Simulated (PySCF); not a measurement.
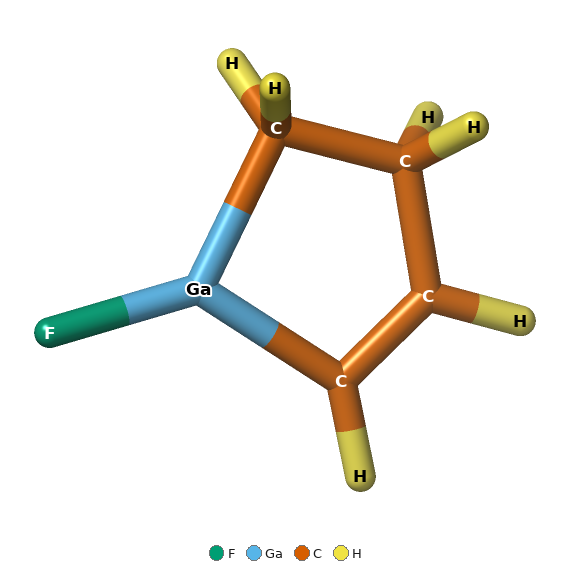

Simulated data, not a measurement (program: PySCF).

Stick drawing of a structure.

Identify the structure.

The molecule is C4H6FGa. SMILES: `[F][Ga]1[CH]=CC[CH2]1`. Among its groups: alkene. Coordination: 1 Ga trigonal planar; 2 C trigonal planar; 2 C tetrahedral.

Timing: the PBE0-D3(BJ)/def2-SVP geometry optimisation behind this (12 atoms in its input) took 60 s (wall time) on one thread of Arm Neoverse V1, with a peak memory of 0.51 GiB. The host was shared with other jobs, which can slow a run.
